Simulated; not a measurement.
# Into the barrier: Ru/BeO/Ir

The density of states of Ru/BeO/Ir, layer by layer along the current (PBE). Dotted lines bound the barrier, the dashed one is the Fermi level; the scale's end colour stands for higher values too. The parts are Ru hcp (0001), BeO wurtzite (0001) and Ir fcc (111). To fit on one net, parts of the stack are strained in the plane by up to 1.0 %. Spin–orbit coupling is left out. The stack stands between vacuum, so its outermost layers are free surfaces. The barrier is polar; its O face lies on the left electrode.

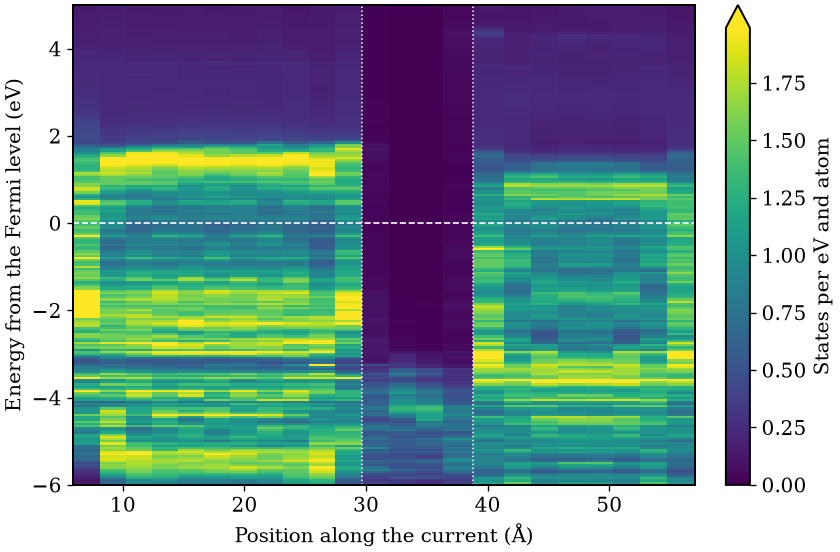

Within 0.15 eV of the Fermi level the layers inside the left electrode have 0.63 to 0.97 states per eV and atom and those inside the right one about 0.86; the barrier's first layer has 0.021 (Be/O), its last one 0.033 (Be/O), and those between them about 0.00097. States of a metal reach a little way into an insulator beside it; here few of them are left in the middle.

Unless a measurement is named, the values are calculated.

The run (SCF, transmission and DOS, PBE, Be4Ir8Ru11O4, 27 atoms, k-mesh 12×12×1, cutoff 420 eV) took 2.7 min on 4 threads of Arm Neoverse V1, shared host.
